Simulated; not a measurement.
C₃H₄FNO (SMILES NC1(O)C=C1F)

Input

```
crystal:
  periodic: [false, false, false]
  atoms:
    - { symbol: "N", position_ang: [-1.1624, -0.8481, 0.7294] }
    - { symbol: C, position_ang: [-0.1014, -0.1444, 0.072] }
    - { symbol: O, position_ang: [0.8601, -1.0784, -0.3563] }
    - { symbol: C, position_ang: [0.3032, 1.1728, 0.5605] }
    - { symbol: C, position_ang: [-0.3605, 1.092, -0.6456] }
    - { symbol: F, position_ang: [0.2973, 1.5953, -1.6987] }
    - { symbol: H, position_ang: [-0.8308, -1.2969, 1.5383] }
    - { symbol: H, position_ang: [-1.513, -1.5193, 0.0916] }
    - { symbol: H, position_ang: [1.4245, -0.6985, -1.0323] }
    - { symbol: H, position_ang: [1.166, 1.6745, 0.7442] }
basis:
  gaussian: { orbitals: cc-pVDZ }
hamiltonian:
  xc: b3lyp
  dispersion: d4
relax:
  f_tol: 0.015
  max_steps: 40
output:
  orbitals: {}
```

Launched as:

```sh
dft run input.yaml --threads 2 --pin off --max-ram 3072MiB --backend cpu --events-out ev --progress --plain --runs-dir out
```

The fields are those of the relaxed geometry.

Computed with RKS B3LYP-D4/cc-pVDZ.

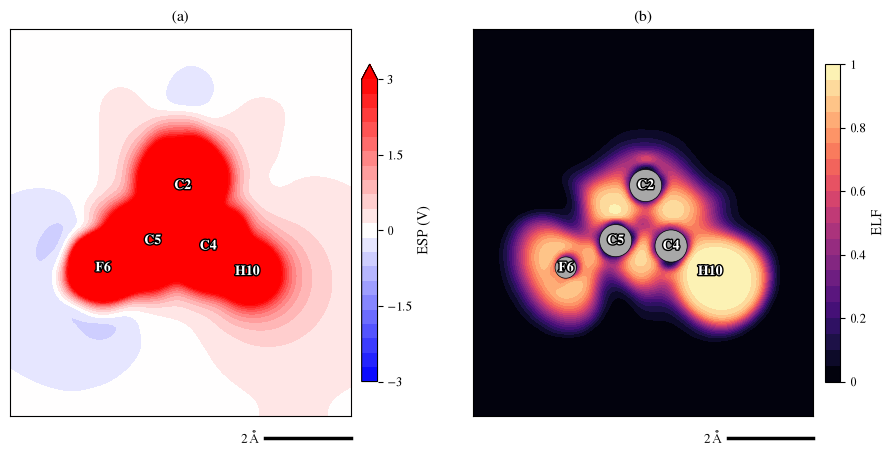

Figure 1. (a) molecular electrostatic potential; (b) ELF on the plane of atoms C5, C4 and H10. Grey discs cover the atomic cores in the ELF map.

Question: What do the fields say about this system?

Answer:
- The section cuts through C, F and H sites.
- C–C (1.30 Å): the ELF peaks at about 0.85 between the atoms; a short, multiple covalent bond.
- C–F (1.33 Å): the ELF peaks at about 0.85 between the atoms (a shared but strongly polarised pair).
- C–C (1.47 Å): the ELF peaks at about 0.85 between the atoms, as expected for localised, covalent bonding.
- The ELF also peaks beside F6, away from the bonds: lone-pair regions.
- In this plane, outside the dense part of the molecule, the potential is most negative (−0.5 V) near F6.

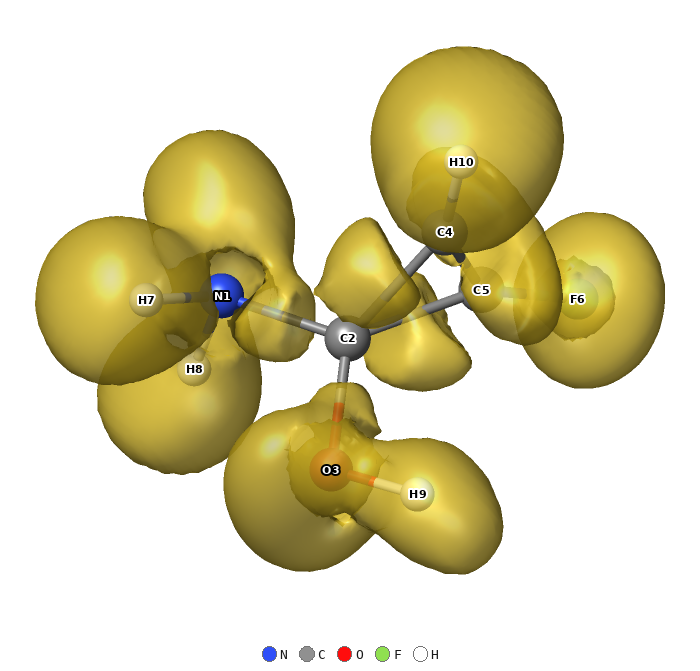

Figure 2. Isosurface of the electron localisation function at 0.75 (yellow), seen at an oblique angle. Only the valence region is drawn (cores and ρ < 0.01 e/Å³ removed).

Question: What do the ELF domains correspond to?

Answer: At this value the surface marks out three regions between bonded C–C atoms (shared pairs), one region around a hydrogen nucleus, one region on F in which the atom's valence shell and bonds are merged, one joined region spread over several atoms (H, N), in which their bonds and any lone pairs are merged and one joined region spread over several atoms (H, O), in which their bonds and any lone pairs are merged.

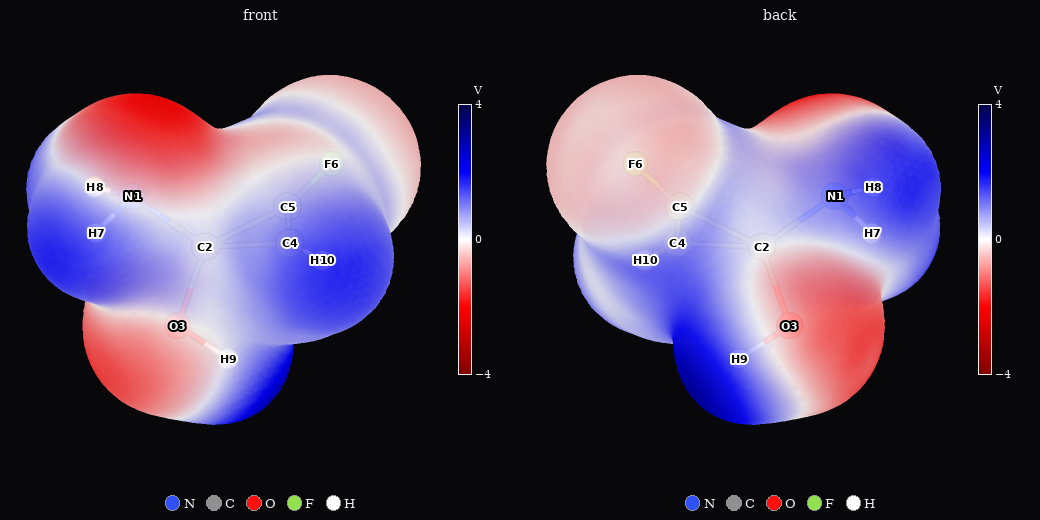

Figure 3. The molecular electrostatic potential painted on the density surface at 0.004 e/bohr³, seen from the front and from behind; red is negative and blue positive.

Question: Where is the surface potential most negative and most positive?

Answer: The most negative region (about −2.0 V) lies over N1, the most positive (about +2.9 V) over H9. N1 is a likely acceptor of a hydrogen bond.

Timing: the B3LYP-D4/cc-pVDZ relaxation behind this (10 atoms in its input) took 40 s of wall time on 2 threads of Arm Neoverse V1, with a peak memory of 0.22 GiB. The host was shared with other jobs. The program was a development build.
